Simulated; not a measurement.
# 1T-CdI₂ bilayer: electron bands in an electric field

1T-CdI₂ bilayer; a = 4.243 Å in the plane. Calculated with the PBE functional (a plane-wave cutoff of 420 eV and 12 × 12 × 1 k-points). The field stands at right angles to the layer. Each panel has its zero at its own valence-band top.

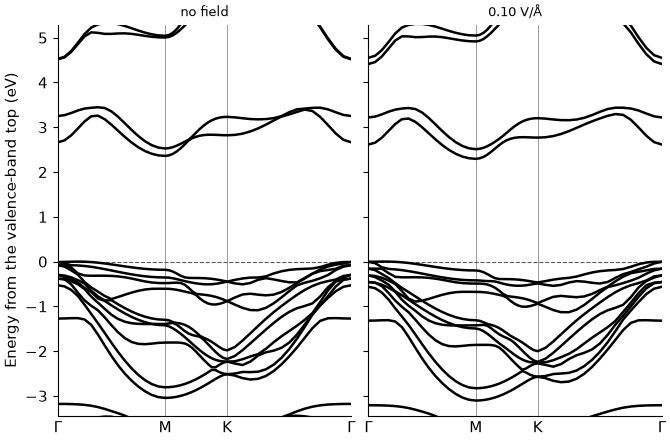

```
   field  gap on the path (eV)  smallest vertical gap (eV)                                     valence top  conduction bottom
no field                  2.36                        2.54  between Γ and M (about 19 % of the way from Γ)                  M
0.10 V/Å                  2.30                        2.49  between Γ and M (about 19 % of the way from Γ)                  M
```

The gap on this path is largest with no field, 2.36 eV, and smallest with 0.10 V/Å, 2.30 eV. Gaps from PBE tend to fall short of measured ones, often by a third or more. Spin–orbit coupling is left out.

Measured cost of the runs behind these results (PBE-D3(BJ), CdI2, 6 atoms, k-mesh 12×12×1, cutoff 420 eV), all on 4 threads of Intel Xeon Platinum 8488C (Sapphire Rapids), shared host:

| run | wall time |
| --- | --- |
| SCF, bands and DOS | 45 s |
| SCF and bands | 37 s |
